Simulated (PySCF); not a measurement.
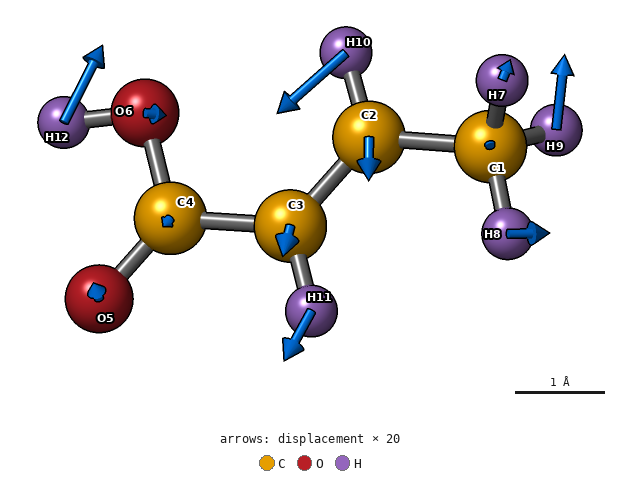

This is a relaxation of C4H6O2. The starting structure is drawn; blue arrows show the displacements, magnified 20 times. The two geometries are superimposed by the best rigid fit.

A ball-and-stick model, seen at a tilt.

The start comes from MMFF94s.

Method: PySCF, PBE0-D3(BJ)/def2-SVP geometry optimisation, gas phase. 

**What happened in the run?**

The largest move after the best rigid fit is that of H10, 0.053 Å. By element the largest moves are H 0.053 Å, C 0.027 Å, O 0.014 Å. Some distances before and after: C4–O5 1.218 → 1.206 Å, O6–H12 0.979 → 0.969 Å, C3–H11 1.085 → 1.093 Å, C1–H7 1.094 → 1.103 Å. Among the angles between lasting bonds that change: C3–C2–H10 120.2° → 117.7°, H7–C1–H9 108.3° → 106.2°, C4–O6–H12 103.7° → 105.8°. The energy falls by 0.57 kcal/mol in 8 geometry steps.

The PBE0-D3(BJ)/def2-SVP geometry optimisation behind this (12 atoms in its input) took 37 s of wall time on one thread of Arm Neoverse V1, with a peak memory of 0.45 GiB. The host was shared with other jobs, which can slow a run.
